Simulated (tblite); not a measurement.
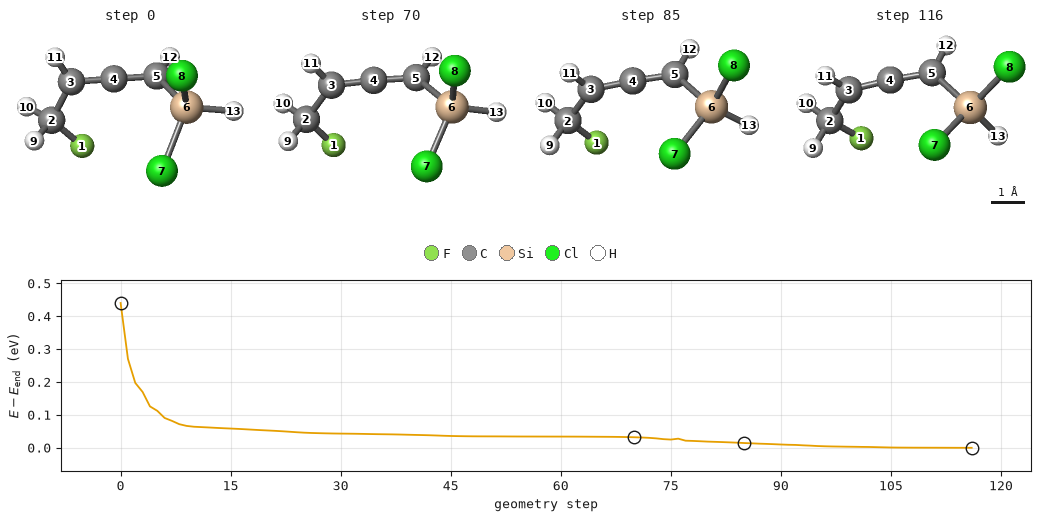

Frames of a relaxation of C₄H₅Cl₂FSi, marked on the history of the run. A ball-and-stick model, seen at a tilt.

All numbers below come from tblite 0.8.0, GFN2-xTB geometry optimisation, gas phase. 

What happens along the run?

The energy falls by 0.441 eV in 116 geometry steps. The atom that moves furthest after the best rigid fit is Cl8 (1.61 Å). Largest moves by element: Cl 1.61 Å, H 0.96 Å, F 0.53 Å, C 0.42 Å, Si 0.18 Å. Among the contacts that change: Si6–Cl7 2.099 → 2.015 Å, Si6–Cl8 2.092 → 2.022 Å, C5–Si6 1.834 → 1.887 Å, C3–H11 1.051 → 1.081 Å. Bond angles that change, for instance: C2–C3–H11 127.5° → 114.6°, Si6–C5–H12 127.7° → 117.6°, C4–C5–Si6 114.0° → 123.3°. Among other motions, groups turn about C5–Si6 by about 60°. From step 0 to 70: Cl8 moves most (0.42 Å), energy −0.408 eV. From step 70 to 85: Cl atoms move most (0.67 Å), energy −0.018 eV. From step 85 to 116: Cl8 moves most (0.57 Å), energy −0.014 eV.

The GFN2-xTB geometry optimisation behind this (13 atoms in its input) needed 1.7 s (wall time) on one thread of Arm Neoverse N1, with a peak memory of 0.18 GiB. The host was shared with other jobs.
